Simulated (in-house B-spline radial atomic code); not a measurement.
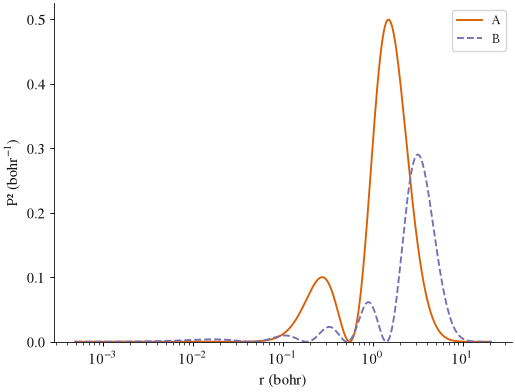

Nb⁻ (Z = 41, 42 electrons); electrons: [Kr] 4d4 5s2 (high spin). Theory: scalar-relativistic (spin-free one-electron X2C) LC-wPBE, spin-polarised, spherical density, exact exchange averaged over the configuration, Fermi nucleus, basis-set limit (computed with an in-house B-spline radial code). Radial functions and radii carry no picture-change correction.

The plot shows the radial probability densities P² of 5s up and 4d up.

Question: Which curve belongs to which orbital?

Answer: A is 4d up; B is 5s up. 4d up: outer maximum at 1.50 bohr, ⟨r⟩ = 2.18 bohr, 1 node, eigenvalue −2.60 eV; 5s up: outer maximum at 3.18 bohr, ⟨r⟩ = 4.08 bohr, 4 nodes, eigenvalue −2.09 eV.

Run time: the run behind this took 11 s (wall time) on one thread (processor not recorded).
